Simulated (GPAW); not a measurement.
# Electron transmission: C₂ in line between two Al chains

The transmission of C₂ in line between two Al chains, at zero bias (PBE in GPAW, DZP basis). The grey steps count the channels that the perfect lead has open at each energy, the most that could pass. Both spins are treated alike.

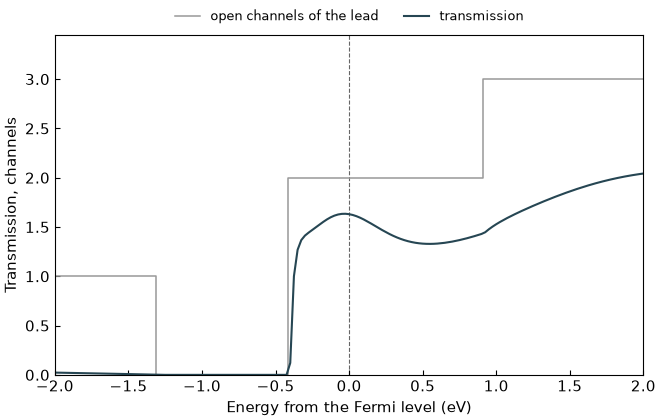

At the Fermi level the lead offers two channels for each spin, of which 1.63 get through. That makes a conductance of 1.63 G₀ (G₀ = 2e²/h). The leads are straight, evenly spaced chains, which a free chain of such atoms needn't be.

Values given without a source come from calculations.

Run time: 68 s on 1 thread of Arm Neoverse V1, shared host (GPAW, transmission, PBE, LCAO, Al7C, 16 atoms, k-mesh 1×1×2, basis dzp, transverse mesh 1×1).
